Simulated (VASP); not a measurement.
# Adsorption sites of N on Co(0001), part 3 of 8

Aim: adsorption energies of N on the high-symmetry sites of Co(0001), at a coverage of 1/4.

VASP 6.6.1, plane waves and PAW; the level of theory is named at each step.

So far. Step 3 (The bulk reference, job self-consistent run, k-mesh …): The run ends at a pressure of 0.23 GPa. Step 4 (Surface relaxation): The run ended after 7 ionic steps, 0.028 eV below its first step, once the forces on the free atoms met EDIFFG = -0.03.

## 5. Vacuum level and density of states

Level of this step: RPBE, spin-polarised from a ferromagnetic start; plane waves and PAW (Co) (VASP).

A static run writes the electrostatic potential without exchange and correlation (LVHAR), which is flat in the vacuum and gives the level to count from. The dipole correction cancels the field that unlike faces would set up across the vacuum.

File INCAR:

```
SYSTEM = Co
PREC = Normal
ENCUT = 440
EDIFF = 1E-06
NELM = 120
ISMEAR = 1
SIGMA = 0.15
LREAL = .FALSE.
ALGO = Fast
GGA = RP
NBANDS = 86
ISPIN = 2
MAGMOM = 2 2 2 2 2 2 2 2 2 2 2 2
LASPH = .TRUE.
LMAXMIX = 4
LORBIT = 11
LWAVE = .FALSE.
LCHARG = .FALSE.
KPAR = 4
IDIPOL = 3
LDIPOL = .TRUE.
DIPOL = 0.5 0.5 0.498
LVHAR = .TRUE.
LVACPOTAV = .TRUE.
NEDOS = 1500
```

File POSCAR:

```
Co
1.0
    5.0237193640      0.0000000000      0.0000000000
    2.5118596820      4.3506685907      0.0000000000
    0.0000000000      0.0000000000     19.0686182875
Co
12
Selective dynamics
Direct
    0.0000000000      0.0000000000      0.3933163800  F F F
    0.5000000000      0.0000000000      0.3933163800  F F F
    0.0000000000      0.5000000000      0.3933163800  F F F
    0.5000000000      0.5000000000      0.3933163800  F F F
    0.8333333300      0.3333333300      0.4979196777  T T T
    0.3333333300      0.3333333300      0.4979196777  T T T
    0.8333333300      0.8333333300      0.4979196777  T T T
    0.3333333300      0.8333333300      0.4979196777  T T T
    0.0000000000      0.0000000000      0.6029254175  T T T
    0.5000000000      0.0000000000      0.6029254175  T T T
    0.0000000000      0.5000000000      0.6029254175  T T T
    0.5000000000      0.5000000000      0.6029254175  T T T
```

File KPOINTS:

```
Automatic mesh
0
Gamma
6 6 1
0 0 0
```

The projector-augmented-wave data sets are Co (PBE family, release 64).

Command:

```
$ mpirun -np 4 vasp_std
```

What it wrote:

```text
[... set-up lines as in an earlier step ...]
 entering main loop
       N       E                     dE             d eps       ncg     rms          rms(c)
DAV:   1     0.764971807693E+03    0.76497E+03   -0.41117E+04  2408   0.111E+03
DAV:   2    -0.251202264609E+02   -0.79009E+03   -0.73113E+03  2408   0.278E+02
DAV:   3    -0.819009667981E+02   -0.56781E+02   -0.51557E+02  2570   0.108E+02
DAV:   4    -0.831367870966E+02   -0.12358E+01   -0.12303E+01  2656   0.185E+01
DAV:   5    -0.831728885060E+02   -0.36101E-01   -0.36100E-01  3636   0.188E+00    0.332E+01
RMM:   6    -0.101111409777E+03   -0.17939E+02   -0.11766E+02  2601   0.633E+01    0.765E+01
RMM:   7    -0.882293871882E+02    0.12882E+02   -0.46673E+01  2648   0.378E+01    0.494E+01
RMM:   8    -0.715396617457E+02    0.16690E+02   -0.10487E+01  2484   0.198E+01    0.160E+01
RMM:   9    -0.782381412247E+02   -0.66985E+01   -0.36585E+00  2751   0.877E+00    0.395E+01
RMM:  10    -0.717073677149E+02    0.65308E+01   -0.22506E+00  2762   0.798E+00    0.136E+01
RMM:  11    -0.710539058685E+02    0.65346E+00   -0.72328E-01  2720   0.410E+00    0.458E+00
RMM:  12    -0.713268674279E+02   -0.27296E+00   -0.31922E-01  2691   0.191E+00    0.246E+00
RMM:  13    -0.719564908894E+02   -0.62962E+00   -0.21277E-01  2799   0.150E+00    0.274E+00
RMM:  14    -0.722342650884E+02   -0.27777E+00   -0.10365E-01  2813   0.106E+00    0.108E+00
RMM:  15    -0.726419764409E+02   -0.40771E+00   -0.18465E-01  2996   0.114E+00    0.569E-01
RMM:  16    -0.728333553282E+02   -0.19138E+00   -0.88733E-02  2909   0.613E-01    0.433E-01
RMM:  17    -0.728868803832E+02   -0.53525E-01   -0.22905E-02  2853   0.359E-01    0.202E-01
RMM:  18    -0.729038848732E+02   -0.17004E-01   -0.10991E-02  2877   0.228E-01    0.213E-01
RMM:  19    -0.729507861863E+02   -0.46901E-01   -0.90966E-03  2921   0.199E-01    0.145E-01
RMM:  20    -0.729651177015E+02   -0.14332E-01   -0.19027E-03  2817   0.110E-01    0.168E-01
RMM:  21    -0.729758392500E+02   -0.10722E-01   -0.60685E-04  2965   0.682E-02    0.825E-02
RMM:  22    -0.729851344590E+02   -0.92952E-02   -0.52353E-04  2902   0.569E-02    0.556E-02
RMM:  23    -0.729909336161E+02   -0.57992E-02   -0.31212E-04  2923   0.421E-02    0.569E-02
RMM:  24    -0.729941586044E+02   -0.32250E-02   -0.20143E-04  2935   0.304E-02    0.263E-02
RMM:  25    -0.729958326832E+02   -0.16741E-02   -0.13343E-04  2879   0.206E-02    0.942E-03
RMM:  26    -0.729964308402E+02   -0.59816E-03   -0.52418E-05  2758   0.131E-02    0.704E-03
RMM:  27    -0.729966117564E+02   -0.18092E-03   -0.21440E-05  2418   0.913E-03    0.433E-03
RMM:  28    -0.729966693781E+02   -0.57622E-04   -0.62015E-06  2224   0.617E-03    0.344E-03
RMM:  29    -0.729966927906E+02   -0.23413E-04   -0.57045E-06  2165   0.469E-03    0.136E-03
RMM:  30    -0.729967163509E+02   -0.23560E-04   -0.16289E-06  1923   0.292E-03    0.116E-03
RMM:  31    -0.729967343018E+02   -0.17951E-04   -0.64906E-07  1762   0.209E-03    0.681E-04
RMM:  32    -0.729967414264E+02   -0.71247E-05   -0.27447E-07  1709   0.173E-03    0.779E-04
RMM:  33    -0.729967421026E+02   -0.67619E-06   -0.11652E-07  1619   0.136E-03
 -----------------------------------------------------------------------------
|                                                                             |
|           W    W    AA    RRRRR   N    N  II  N    N   GGGG   !!!           |
|           W    W   A  A   R    R  NN   N  II  NN   N  G    G  !!!           |
|           W    W  A    A  R    R  N N  N  II  N N  N  G       !!!           |
|           W WW W  AAAAAA  RRRRR   N  N N  II  N  N N  G  GGG   !            |
|           WW  WW  A    A  R   R   N   NN  II  N   NN  G    G                |
|           W    W  A    A  R    R  N    N  II  N    N   GGGG   !!!           |
|                                                                             |
|     Did not find any points to average over, which means that no vacuum     |
|     field-free region was found. Please increase the size of  your cell     |
|     in the dimension of the dipole correction to obtain accurate            |
|     workfunction values.                                                    |
|                                                                             |
 -----------------------------------------------------------------------------

   1 F= -.72996742E+02 E0= -.72998246E+02  d E =0.451134E-02  mag=    21.0162
```

Wall time 2.3 min (4 MPI ranks of Intel Xeon 6975P-C (Granite Rapids), shared host); peak memory 2 GiB.

Parts of OUTCAR (step 5):

```text
   NELECT =     108.0000    total number of electrons

 dipolmoment           0.000000      0.000000      0.000342 electrons x Angstroem

 E-fermi :   0.0997

 spin component 1
 k-point     1 :       0.0000    0.0000    0.0000
  band No.  band energies     occupation
    ...
     59      -0.5478      1.00000
     60      -0.5478      1.00000
     61      -0.5468      1.00000
     62      -0.5468      1.00000
     63      -0.5468      1.00000
     64       0.4417     -0.00292
     65       1.1835     -0.00000
     66       1.1835     -0.00000
     67       1.1835     -0.00000
     68       1.9224     -0.00000
    ...

 k-point     2 :       0.1667    0.0000    0.0000
  band No.  band energies     occupation
    ...
     60      -0.6407      1.00000
     61      -0.6398      1.00000
     62      -0.6398      1.00000
     63      -0.4575      1.00000
     64      -0.0677      1.03337
     65       0.9329     -0.00000
     66       1.0756     -0.00000
     67       1.1550     -0.00000
     68       1.1550     -0.00000
     69       2.1115     -0.00000
    ...

  Total       -4.5769992     -4.5769992     -0.2481531      0.0000000      0.0000000      0.0000000
  in kB      -17.5950629    -17.5950629     -0.9539589      0.0000000      0.0000000      0.0000000
  external PRESSURE =     -12.0480282 kB  Pullay stress =       0.0000000 kB

 POSITION                                       TOTAL-FORCE (eV/Angst)
 -----------------------------------------------------------------------------------
      0.00000      0.00000      7.50000        -0.000000     -0.000000     -0.016552
      2.51186      0.00000      7.50000        -0.000000     -0.000000     -0.016552
      1.25593      2.17533      7.50000        -0.000000     -0.000000     -0.016552
      3.76779      2.17533      7.50000        -0.000000     -0.000000     -0.016552
      5.02372      1.45022      9.49464         0.000000      0.000000      0.029583
      2.51186      1.45022      9.49464         0.000000      0.000000      0.029583
      6.27965      3.62556      9.49464         0.000000      0.000000      0.029583
      3.76779      3.62556      9.49464         0.000000      0.000000      0.029583
      0.00000      0.00000     11.49695        -0.000000     -0.000000     -0.013030
      2.51186      0.00000     11.49695        -0.000000     -0.000000     -0.013030
      1.25593      2.17533     11.49695        -0.000000     -0.000000     -0.013030
      3.76779      2.17533     11.49695         0.000000     -0.000000     -0.013030
 -----------------------------------------------------------------------------------
    total drift:                                0.000002      0.000001      0.002717

  FREE ENERGIE OF THE ION-ELECTRON SYSTEM (eV)
  ---------------------------------------------------
  free  energy   TOTEN  =       -72.9967421026 eV

  energy  without entropy=      -73.0012534405  energy(sigma->0) =      -72.99824588

 vacuum level on the upper side and lower side of the slab         4.860         4.857

 magnetization (x)
# of ion       s       p       d       tot
------------------------------------------
    1       -0.010  -0.046   1.850   1.794
    2       -0.010  -0.046   1.850   1.794
    3       -0.010  -0.046   1.850   1.794
    4       -0.010  -0.046   1.850   1.794
    5       -0.015  -0.054   1.822   1.753
    6       -0.015  -0.054   1.822   1.753
    7       -0.015  -0.054   1.822   1.753
    8       -0.015  -0.054   1.822   1.753
    9       -0.010  -0.046   1.852   1.796
   10       -0.010  -0.046   1.852   1.796
   11       -0.010  -0.046   1.852   1.796
   12       -0.010  -0.046   1.852   1.796
--------------------------------------------------
tot         -0.141  -0.584  22.093  21.369

[... 6 parts as in an earlier step ...]

[... 16 further parts left out ...]
```

This step gave:

```yaml
electronic_cycles: 33
fermi_energy: 0.0997 eV
moment_of_the_cell_from_the_last_line_of_the_log: 21.02 μB
dipole_moment: 0, 0, 3.42e-4 e·Å
vacuum_levels: 4.86, 4.857 eV
work_functions_of_the_upper_and_lower_face: 4.760, 4.757 eV
```

Zero at the Fermi level. The planar average of the electrostatic potential by height:

| height (Å) | planar average of the electrostatic potential (eV) |
| --- | --- |
| 0 | 4.76 |
| 2 | 4.76 |
| 4 | 4.75 |
| 6 | 3.69 |
| 8 | -9.10 |
| 10 | -9.01 |
| 12 | -8.91 |
| 14 | 4.67 |
| 16 | 4.76 |
| 18 | 4.76 |

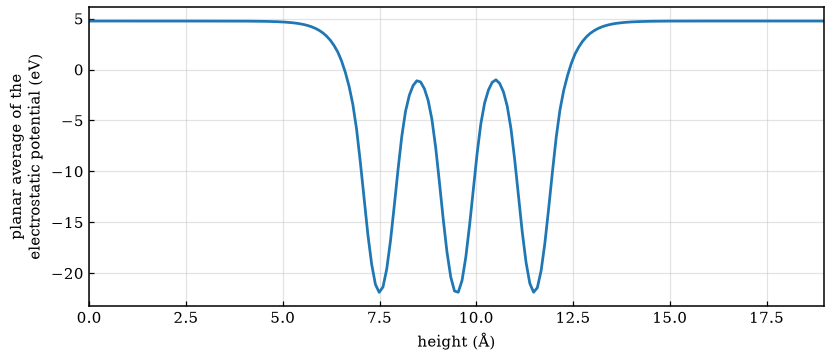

Planar average of the electrostatic potential, plotted against height.

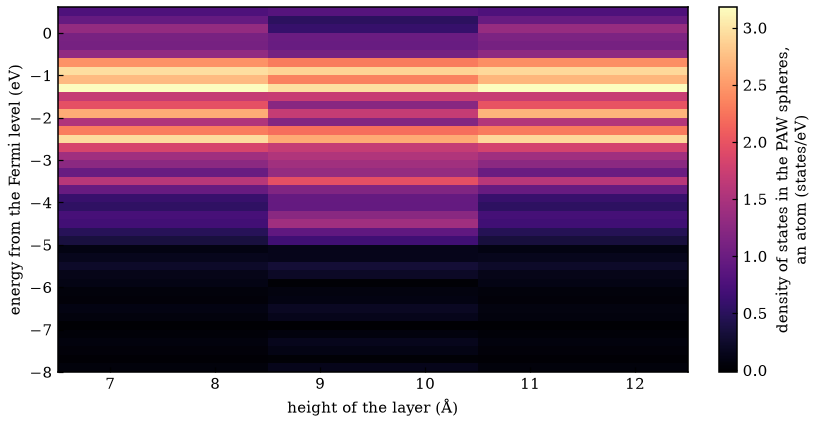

Density of states in the PAW spheres, an atom over height of the layer and energy from the Fermi level.

The map of layer states is cut here 0.5 eV above the Fermi level, so it leaves out the states above that.

The vacuum level lies 4.76 eV above the Fermi level at the upper face; both faces agree, as the slab has next to no dipole.

The program found no field-free point at its default tolerance, but its printed level agrees with the flat part of the planar average.

On this mesh the fine structure of the density of states is sampling noise, and high empty states may be cut by the number of bands.

## 6. Relaxing the atoms

This step: RPBE; plane waves and PAW (N) (VASP 6.6.1).

System of this step: N2. The cell holds 2 atoms: 2 N. Its edges and angles: a = 11.000 Å, b = 11.500 Å, c = 14.000 Å, α = 90.0°, β = 90.0°, γ = 90.0°. Vacuum lies along a, b and c.

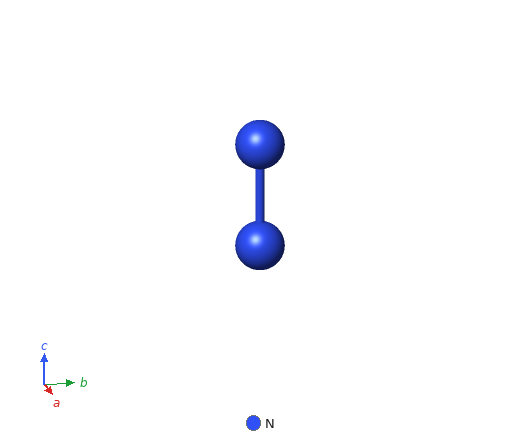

The cell of this step (nitrogen blue).

The reference for N is the N2 molecule, relaxed in a box at the cutoff of the large cell.

File INCAR:

```
SYSTEM = N
PREC = Normal
ENCUT = 440
EDIFF = 1E-05
NELM = 120
ISMEAR = 0
SIGMA = 0.01
LREAL = .FALSE.
ALGO = Fast
GGA = RP
NBANDS = 11
LORBIT = 11
LWAVE = .FALSE.
LCHARG = .FALSE.
NCORE = 4
IBRION = 2
NSW = 20
ISIF = 2
EDIFFG = -0.03
POTIM = 0.4
MAXMIX = 40
ISYM = 0
```

File POSCAR:

```
N
1.0
   11.0000000000      0.0000000000      0.0000000000
    0.0000000000     11.5000000000      0.0000000000
    0.0000000000      0.0000000000     14.0000000000
N
2
Direct
    0.5000000000      0.5000000000      0.4607142900
    0.5000000000      0.5000000000      0.5392857100
```

File KPOINTS:

```
Automatic mesh
0
Gamma
1 1 1
0 0 0
```

PAW data sets: N (PBE family, release 64).

Command:

```
$ mpirun -np 4 vasp_gam
```

What it wrote:

```text
[banner, memory and clock lines left out]
running    4 mpi-ranks, on    1 nodes
 distrk:  each k-point on    4 cores,    1 groups
 distr:  one band on    4 cores,    1 groups

 POSCAR found type information on POSCAR N
 POSCAR found :  1 types and       2 ions
 [... a notice as in an earlier step ...]

 LDA part: xc-table for (Slater+PW92), standard interpolation
 POSCAR, INCAR and KPOINTS ok, starting setup
 FFT: planning ... GRIDC
 FFT: planning ... GRID_SOFT
 FFT: planning ... GRID
 WAVECAR not read
 entering main loop
       N       E                     dE             d eps       ncg     rms          rms(c)
DAV:   1     0.100180225716E+03    0.10018E+03   -0.17557E+03    30   0.369E+02
DAV:   2     0.171479825030E+02   -0.83032E+02   -0.82709E+02    41   0.755E+01
DAV:   3    -0.152310816840E+02   -0.32379E+02   -0.32289E+02    25   0.834E+01
DAV:   4    -0.170933511728E+02   -0.18623E+01   -0.18580E+01    28   0.266E+01
DAV:   5    -0.171091838720E+02   -0.15833E-01   -0.15833E-01    25   0.228E+00    0.804E+00
RMM:   6    -0.163947074096E+02    0.71448E+00   -0.81034E-01    22   0.586E+00    0.458E+00
RMM:   7    -0.162332492250E+02    0.16146E+00   -0.12115E+00    22   0.679E+00    0.116E+00
RMM:   8    -0.162324704668E+02    0.77876E-03   -0.22441E-01    22   0.349E+00    0.552E-01
RMM:   9    -0.162228032234E+02    0.96672E-02   -0.27527E-02    22   0.130E+00    0.715E-02
RMM:  10    -0.162249825397E+02   -0.21793E-02   -0.10159E-02    22   0.611E-01    0.110E-01
RMM:  11    -0.162260693399E+02   -0.10868E-02   -0.15873E-03    22   0.309E-01    0.276E-02
RMM:  12    -0.162263489719E+02   -0.27963E-03   -0.16532E-04    22   0.783E-02    0.145E-02
RMM:  13    -0.162275615468E+02   -0.12126E-02   -0.31514E-04    21   0.806E-02    0.793E-03
RMM:  14    -0.162277427985E+02   -0.18125E-03   -0.17051E-04    22   0.433E-02    0.579E-03
RMM:  15    -0.162280034544E+02   -0.26066E-03   -0.17523E-05    19   0.214E-02    0.536E-03
RMM:  16    -0.162281002622E+02   -0.96808E-04   -0.14888E-05    18   0.191E-02    0.178E-03
RMM:  17    -0.162281385139E+02   -0.38252E-04   -0.38858E-06    17   0.101E-02    0.221E-03
RMM:  18    -0.162281578178E+02   -0.19304E-04   -0.91333E-07    15   0.532E-03    0.210E-03
RMM:  19    -0.162281619507E+02   -0.41329E-05   -0.48804E-07    15   0.503E-03
   1 F= -.16228162E+02 E0= -.16228162E+02  d E =-.162282E+02
 curvature:   0.00 expect dE= 0.000E+00 dE for cont linesearch  0.000E+00
 trial: gam= 0.00000 g(F)=  0.773E+00 g(S)=  0.000E+00 ort = 0.000E+00 (trialstep = 0.100E+01)
 search vector abs. value=  0.773E+00
 bond charge predicted
       N       E                     dE             d eps       ncg     rms          rms(c)
DAV:   1    -0.143408175922E+02    0.18873E+01   -0.15001E+02    22   0.973E+01    0.471E+00
RMM:   2    -0.140165544174E+02    0.32426E+00   -0.22613E+00    22   0.112E+01    0.127E+00
RMM:   3    -0.141637548226E+02   -0.14720E+00   -0.25114E-01    22   0.414E+00    0.173E+00
RMM:   4    -0.140784954837E+02    0.85259E-01   -0.12837E-01    22   0.256E+00    0.707E-01
RMM:   5    -0.140786243430E+02   -0.12886E-03   -0.46223E-02    22   0.148E+00    0.342E-01
RMM:   6    -0.140814216714E+02   -0.27973E-02   -0.12102E-02    22   0.704E-01    0.164E-01
RMM:   7    -0.140833682030E+02   -0.19465E-02   -0.67794E-03    22   0.484E-01    0.428E-02
RMM:   8    -0.140849230824E+02   -0.15549E-02   -0.28538E-03    22   0.309E-01    0.760E-02
RMM:   9    -0.140850318378E+02   -0.10876E-03   -0.41306E-04    22   0.132E-01    0.509E-02
RMM:  10    -0.140851363658E+02   -0.10453E-03   -0.25290E-04    22   0.981E-02    0.176E-02
RMM:  11    -0.140851989899E+02   -0.62624E-04   -0.95251E-05    22   0.600E-02    0.766E-03
RMM:  12    -0.140852080721E+02   -0.90822E-05   -0.93690E-06    17   0.204E-02
   2 F= -.14085208E+02 E0= -.14085208E+02  d E =0.214295E+01
[...]
3 F= -.16258052E+02 E0= -.16258052E+02  d E =-.298897E-01
[...]
4 F= -.16258566E+02 E0= -.16258566E+02  d E =-.304038E-01
 curvature:  -0.04 expect dE=-0.433E-05 dE for cont linesearch -0.433E-05
 ZBRENT: interpolating
 opt :   0.0800  next Energy=   -16.258571 (dE=-0.304E-01)
 bond charge predicted
       N       E                     dE             d eps       ncg     rms          rms(c)
DAV:   1    -0.162585701358E+02    0.71667E-06   -0.42294E-04    22   0.168E-01    0.687E-03
RMM:   2    -0.162585706707E+02   -0.53487E-06   -0.77351E-06    17   0.215E-02
   5 F= -.16258571E+02 E0= -.16258571E+02  d E =-.304087E-01
 curvature:  -0.05 expect dE=-0.231E-05 dE for cont linesearch -0.231E-05
 trial: gam=-0.00806 g(F)=  0.511E-04 g(S)=  0.000E+00 ort = 0.628E-02 (trialstep = 0.816E+00)
 search vector abs. value=  0.348E-08
 reached required accuracy - stopping structural energy minimisation
```

It took 9.8 s on 4 MPI ranks; peak memory 0.91 GiB.

OUTCAR, selected parts (step 6):

```text
   k-points           NKPTS =      1   k-points in BZ     NKDIM =      1   number of bands    NBANDS=     11

   ENCUT  =  440.0 eV  32.34 Ry    5.69 a.u.  18.81 19.67 23.94*2*pi/ulx,y,z

   NELECT =      10.0000    total number of electrons

 E-fermi :  -9.9884

 k-point     1 :       0.0000    0.0000    0.0000
  band No.  band energies     occupation
      1     -28.0386      2.00000
      2     -13.5518      2.00000
      3     -11.3661      2.00000
      4     -11.3657      2.00000
      5     -10.0397      2.00000
      6      -2.0756      0.00000
      7      -2.0754      0.00000
      8      -0.2237      0.00000
      9       0.5593      0.00000
     10       0.5878      0.00000
    ...

  Total       -0.4206194     -0.4341618     -0.4510433      0.0000001      0.0000018      0.0000012
  in kB       -0.3805233     -0.3927748     -0.4080471      0.0000001      0.0000016      0.0000010
  external PRESSURE =      -0.3937817 kB  Pullay stress =       0.0000000 kB

 POSITION                                       TOTAL-FORCE (eV/Angst)
 -----------------------------------------------------------------------------------
      5.50000      5.75000      6.44024         0.000000      0.000000     -0.025727
      5.50000      5.75000      7.55976        -0.000000     -0.000000      0.025727
 -----------------------------------------------------------------------------------
    total drift:                                0.000001      0.000000     -0.000012

  FREE ENERGIE OF THE ION-ELECTRON SYSTEM (eV)
  ---------------------------------------------------
  free  energy   TOTEN  =       -16.2585706707 eV

  energy  without entropy=      -16.2585706707  energy(sigma->0) =      -16.25857067

[... 1 part as in an earlier step ...]

[... 7 further parts left out ...]
```

The steps of the relaxation:

| step | energy less that of the first step (eV) | largest force (eV/Å) |
| --- | --- | --- |
| 1 | 0.0000 | 3.1641 |
| 2 | 2.1430 | 14.4773 |
| 3 | -0.0299 | 0.3787 |
| 4 | -0.0304 | 0.0371 |
| 5 | -0.0304 | 0.0257 |

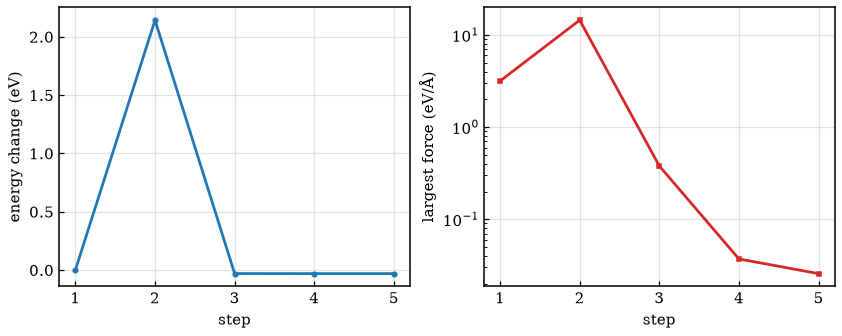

Energy and largest force along the relaxation.

Final coordinates:

```cif
data_structure
_symmetry_space_group_name_H-M 'P 1'
_symmetry_Int_Tables_number 1
_cell_length_a 11.0000
_cell_length_b 11.5000
_cell_length_c 14.0000
_cell_angle_alpha 90.000
_cell_angle_beta 90.000
_cell_angle_gamma 90.000
_cell_volume 1771.00
loop_
_atom_site_label
_atom_site_type_symbol
_atom_site_fract_x
_atom_site_fract_y
_atom_site_fract_z
_atom_site_occupancy
N1 N 0.50000 0.50000 0.46002 1
N2 N 0.50000 0.50000 0.53998 1
```

This step gave:

```
electronic cycles                                     : 47
electrons                                             : 10
free energy (TOTEN)                                   : -16.26 eV
gap between the highest filled and lowest empty level : 7.964 eV
```

The run ended after 5 ionic steps, 0.030 eV below its first step, once the forces on the free atoms met EDIFFG = -0.03.

Energy at zero smearing: -16.25857 eV.

[end of part 3 of 8]

[Lines on the potential files, build, host, timing and source positions are cut from VASP's logs without a mark.]

[Logs are printed without paths, hosts, clocks, repeated set-up lines and the standing remarks that a program may print on its own settings, such as how far it seeks lower states.]

[Hosts, paths, dates, database ids (printed as entryN), source tags and the programs' standing remarks are cut or masked in the printed files.]

[Runs that stopped without an error message from VASP are left out.]

[In band tables of VASP the shares of atoms and orbitals are scaled to a sum of 1 inside the atoms' spheres.]
